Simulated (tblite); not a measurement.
**One shape, several levels: doublet CH5ClSn+**

Aim: a comparison of 3 runs (GFN1-xTB, GFN2-xTB, IPEA1-xTB) of doublet CH5ClSn+. 

The calculation is run with tblite 0.8.0.

## 1. Starting point

The species is CH5ClSn+ (8 atoms), meant as a doublet with charge +1. SMILES of the parent species: `Cl[CH2][SnH3]`. The shape comes from GFN2-xTB, which is rough for such elements, and wasn't checked as a minimum. That shape belongs to the parent species and isn't relaxed for this state.

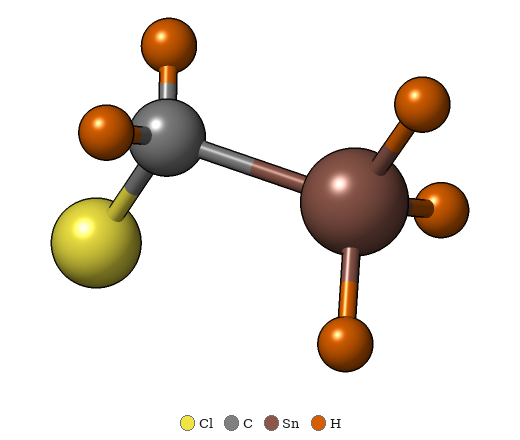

Viewed from a chosen angle; chlorine yellow, carbon grey, tin brown, hydrogen orange.

## 2. Energy and gradient at GFN1-xTB (run 1)

script.py

```python
"""GFN1-xTB energy and gradient with ASE"""
import json
import numpy as np
from ase import Atoms
from ase.units import Bohr
from tblite.ase import TBLite
from ase.units import kJ, mol as mol_
from ase.units import Debye

system = Atoms(["Cl", "C", "Sn", "H", "H", "H", "H", "H"], positions=Bohr * np.array([
    [-4.315719, 0.383633, -0.856802],
    [-1.095984, 0.563856, -1.732936],
    [1.295880, -0.479612, 1.441200],
    [-0.738259, 2.486350, -2.349326],
    [-0.826453, -0.695419, -3.328261],
    [0.719664, 1.441351, 3.839829],
    [4.340342, -0.297292, 0.662009],
    [0.620510, -3.402868, 2.324306],
]))
start = system.get_positions()

system.calc = TBLite(
    method="GFN1-xTB",
    charge=1,
    multiplicity=2,
    accuracy=0.1,
    verbosity=0,
)
print(f"Potential energy: {system.get_potential_energy() / (kJ / mol_):.6f} kJ/mol")
print(f"Dipole: {np.linalg.norm(system.get_dipole_moment()) / Debye:.4f} D")
print("Charges:", np.round(system.get_charges(), 4))
print("Forces (eV/angstrom):")
for a, F in zip(system, system.get_forces()):
    print(f"{a.symbol:<2} {F[0]:11.6f} {F[1]:11.6f} {F[2]:11.6f}")
json.dump(dict(energy=system.get_potential_energy(), forces=system.get_forces().tolist(), dipole=system.get_dipole_moment().tolist(), charges=system.get_charges().tolist(),
               symbols=system.get_chemical_symbols(), start=start.tolist(), final=system.positions.tolist()), open("results.json", "w"))
```

The run is started by

```
python script.py
```

What it wrote:

```text
Potential energy: -28858.208339 kJ/mol
Dipole: 2.6219 D
Charges: [0.3032 0.0445 0.1538 0.0989 0.0989 0.0908 0.1185 0.0912]
Forces (eV/angstrom):
Cl    1.721829   -0.046141   -0.006965
C    -2.482889    0.417708   -1.131048
Sn    0.673769   -0.407001    1.249722
H     0.329879    0.066090    0.367823
H     0.320123   -0.278453    0.260210
H    -0.163947    0.107607   -0.204529
H    -0.233423    0.099747   -0.304748
H    -0.165342    0.040442   -0.230465
```

Run time: 0.33 s. Hardware: 1 thread of Intel Xeon at 2.70GHz, shared host.

## 3. Energy and forces at GFN2-xTB (run 2)

start.xyz

```xyz
8
start geometry
Cl    -2.283780     0.203010    -0.453400
C     -0.579970     0.298380    -0.917030
Sn     0.685750    -0.253800     0.762650
H     -0.390670     1.315720    -1.243210
H     -0.437340    -0.368000    -1.761240
H      0.380830     0.762730     2.031950
H      2.296810    -0.157320     0.350320
H      0.328360    -1.800720     1.229970
```

calc.py

```python
"""GFN2-xTB energy and gradient"""
import json
import numpy as np
from tblite.interface import Calculator
from tblite.interface import symbols_to_numbers

symbols = list(map(str, np.loadtxt("start.xyz", skiprows=2, usecols=0, dtype=str, ndmin=1)))
numbers = np.array(symbols_to_numbers(symbols))
positions = np.loadtxt("start.xyz", skiprows=2, usecols=(1, 2, 3), ndmin=2) / 0.529177210903

calc = Calculator("GFN2-xTB", numbers, positions, charge=1, uhf=1)
calc.set("accuracy", 0.1)
calc.add("spin-polarization", 1.0)
sp = calc.singlepoint()

print(f"Total energy: {sp.get('energy') * 27.211386:.8f} eV")
eps = np.atleast_2d(sp.get("orbital-energies")) * 27.211386
occ = np.atleast_2d(sp.get("orbital-occupations"))
filled = occ.sum(axis=0) if eps.shape[0] == 1 else occ[0]
homo = np.nonzero(filled > 0.5)[0].max()
print(f"HOMO {eps[0, homo]:.4f} eV")
if homo + 1 < eps.shape[1]:
    print(f"LUMO {eps[0, homo + 1]:.4f} eV, gap {eps[0, homo + 1] - eps[0, homo]:.4f} eV")
mu = sp.get("dipole") * 2.541746
print(f"|mu|: {np.linalg.norm(mu):.4f} D, components " + " ".join(f"{c:.4f}" for c in mu))
q = sp.get("charges")
g = sp.get("gradient")
print("atom     charge      dE/dx        dE/dy        dE/dz   (Eh/bohr)")
for i, s in enumerate(symbols):
    print(f"{s:<2}{i + 1:<3} {q[i]:9.4f} {g[i, 0]:12.7f} {g[i, 1]:12.7f} {g[i, 2]:12.7f}")
print(f"gradient norm {np.linalg.norm(g):.6f} Eh/bohr")
out = {k: np.asarray(sp.get(k)).tolist() for k in ("energy", "gradient", "charges", "dipole", "orbital-energies", "orbital-occupations")}
out.update(symbols=symbols, positions=(positions * 0.529177210903).tolist())
json.dump(out, open("results.json", "w"))
```

The run is started by

```
python calc.py
```

What it wrote:

```text
------------------------------------------------------------
  cycle        total energy    energy error   density error
------------------------------------------------------------
      1     -10.71692337742  -1.0772639E+01   2.7867261E-01
      2     -10.73435829777  -1.7434920E-02   1.7127460E-01
      3     -10.73178435671   2.5739411E-03   1.4492918E-01
      4     -10.77850816267  -4.6723806E-02   2.6290770E-02
      5     -10.77914852977  -6.4036710E-04   2.6526992E-02
      6     -10.77979492889  -6.4639912E-04   1.7475510E-02
      7     -10.78014202801  -3.4709912E-04   4.0303430E-03
      8     -10.78018845099  -4.6422981E-05   4.2460885E-03
      9     -10.78024643385  -5.7982858E-05   4.1552267E-03
     10     -10.78026743792  -2.1004063E-05   1.2598150E-03
     11     -10.78027014206  -2.7041412E-06   2.9361237E-04
     12     -10.78027023988  -9.7821117E-08   1.5690854E-04
     13     -10.78027026430  -2.4419656E-08   7.4112563E-05
     14     -10.78027026709  -2.7969769E-09   3.9811794E-05
     15     -10.78027026791  -8.1868023E-10   7.6462907E-06
     16     -10.78027026805  -1.3414692E-10   7.7845825E-06
     17     -10.78027026809  -4.6272319E-11   2.4218613E-06
     18     -10.78027026810  -5.8779648E-12   6.7596220E-07
------------------------------------------------------------

 total:                                   0.007 sec
Total energy: -293.34609545 eV
HOMO -17.2964 eV
LUMO -10.8182 eV, gap 6.4782 eV
|mu|: 2.8467 D, components -2.4415 0.4919 -1.3786
atom     charge      dE/dx        dE/dy        dE/dz   (Eh/bohr)
Cl1      0.2012   -0.0243825    0.0008395   -0.0005136
C 2     -0.0155    0.0431546   -0.0091772    0.0259717
Sn3      0.1083   -0.0139273    0.0103667   -0.0322384
H 4      0.1549   -0.0057085   -0.0050020   -0.0056945
H 5      0.1549   -0.0053521    0.0076179   -0.0017693
H 6      0.1176    0.0036396   -0.0038334    0.0018002
H 7      0.1607   -0.0012236   -0.0027251    0.0087633
H 8      0.1180    0.0037998    0.0019135    0.0036806
gradient norm 0.069898 Eh/bohr
```

It took 0.18 s on 1 thread of Intel Xeon at 2.70GHz, shared host.

## 4. Energy and forces at IPEA1-xTB (run 3)

geom.xyz

```xyz
8

Cl    -2.283780     0.203010    -0.453400
C     -0.579970     0.298380    -0.917030
Sn     0.685750    -0.253800     0.762650
H     -0.390670     1.315720    -1.243210
H     -0.437340    -0.368000    -1.761240
H      0.380830     0.762730     2.031950
H      2.296810    -0.157320     0.350320
H      0.328360    -1.800720     1.229970
```

run.py

```python
"""IPEA1-xTB energy and gradient"""
import json
import numpy as np
from tblite.interface import Calculator
from tblite.interface import symbols_to_numbers

symbols = list(map(str, np.loadtxt("geom.xyz", skiprows=2, usecols=0, dtype=str, ndmin=1)))
numbers = np.array(symbols_to_numbers(symbols))
positions = np.loadtxt("geom.xyz", skiprows=2, usecols=(1, 2, 3), ndmin=2) / 0.5291772

calc = Calculator("IPEA1-xTB", numbers, positions, charge=1, uhf=1)
calc.set("accuracy", 0.1)
calc.add("spin-polarization", 1.0)
result = calc.singlepoint()

print(f"total energy: {result.get('energy') * 27.211386:.8f} eV")
eps = np.atleast_2d(result.get("orbital-energies")) * 27.211386
occ = np.atleast_2d(result.get("orbital-occupations"))
filled = occ.sum(axis=0) if eps.shape[0] == 1 else occ[0]
homo = np.nonzero(filled > 0.5)[0].max()
print("  MO   occupation   energy/eV")
for i in range(max(0, homo - 4), min(eps.shape[1], homo + 5)):
    print(f"{i + 1:4d} {filled[i]:10.4f} {eps[0, i]:12.4f}")
mu = result.get("dipole") * 2.541746
print(f"|mu|: {np.linalg.norm(mu):.4f} D, components " + " ".join(f"{c:.4f}" for c in mu))
q = result.get("charges")
g = result.get("gradient")
print("atom     charge      dE/dx        dE/dy        dE/dz   (Eh/bohr)")
for i, s in enumerate(symbols):
    print(f"{s:<2}{i + 1:<3} {q[i]:9.4f} {g[i, 0]:12.7f} {g[i, 1]:12.7f} {g[i, 2]:12.7f}")
print(f"gradient norm {np.linalg.norm(g):.6f} Eh/bohr")
out = {k: np.asarray(result.get(k)).tolist() for k in ("energy", "gradient", "charges", "dipole", "orbital-energies", "orbital-occupations")}
out.update(symbols=symbols, positions=(positions * 0.529177210903).tolist())
json.dump(out, open("results.json", "w"))
```

The run is started by

```
python run.py
```

What it wrote:

```text
------------------------------------------------------------
  cycle        total energy    energy error   density error
------------------------------------------------------------
      1     -11.44834302370  -1.1536393E+01   2.3998714E-01
      2     -11.41135496243   3.6988061E-02   1.3513289E-01
      3     -11.40876513680   2.5898256E-03   1.6129594E-01
      4     -11.50070835017  -9.1943213E-02   2.0985504E-02
      5     -11.50225847461  -1.5501244E-03   8.3196068E-03
      6     -11.50248286996  -2.2439535E-04   2.7255841E-03
      7     -11.50248382351  -9.5354292E-07   9.4613160E-04
      8     -11.50248646085  -2.6373466E-06   2.6671418E-04
      9     -11.50248676681  -3.0595695E-07   4.4720492E-05
     10     -11.50248676755  -7.3808515E-10   8.6163019E-06
     11     -11.50248676798  -4.3012349E-10   2.1354389E-06
     12     -11.50248676794   3.2905234E-11   3.3007301E-06
     13     -11.50248676799  -4.3165471E-11   2.4078919E-07
------------------------------------------------------------

 total:                                   0.010 sec
total energy: -312.99860740 eV
  MO   occupation   energy/eV
   6     1.0000     -19.3182
   7     1.0000     -18.1359
   8     1.0000     -17.7382
   9     1.0000     -17.6364
  10     1.0000     -17.1129
  11     0.0000     -11.6711
  12     0.0000     -10.0764
  13     0.0000      -8.8434
  14     0.0000      -8.7735
|mu|: 2.1607 D, components -0.5163 0.6303 -2.0012
atom     charge      dE/dx        dE/dy        dE/dz   (Eh/bohr)
Cl1      0.2031   -0.0534743    0.0009121    0.0019118
C 2      0.0563    0.0563502   -0.0088346    0.0235512
Sn3      0.1973   -0.0151918    0.0110049   -0.0341465
H 4      0.1445   -0.0035656   -0.0028276   -0.0092025
H 5      0.1445   -0.0032716    0.0076978   -0.0059239
H 6      0.0787    0.0025031    0.0021204    0.0106409
H 7      0.0967    0.0143503   -0.0020264    0.0055881
H 8      0.0789    0.0022998   -0.0080467    0.0075808
gradient norm 0.094303 Eh/bohr
```

Run time: 0.27 s. Hardware: 1 thread of Intel Xeon at 2.70GHz, shared host.

## 5. Overview of the runs

```csv
run,level,spin polarization,energy (Eh),largest force (eV/Å),wall time
1,GFN1-xTB,–,-10.991511,2.760,0.33 s
2,GFN2-xTB,1,-10.780270,2.633,0.18 s
3,IPEA1-xTB,1,-11.502487,3.173,0.27 s
```

## 6. What came out

| quantity | value |
| --- | --- |
| run 3: total energy | -11.50249 Eh |
| run 3: HOMO energy (α spin) | -17.11 eV |
| run 3: LUMO energy (α spin) | -11.67 eV |
| run 3: largest force on an atom | 3.173 eV/Å |

All runs together took 0.78 s, the longest 0.33 s.
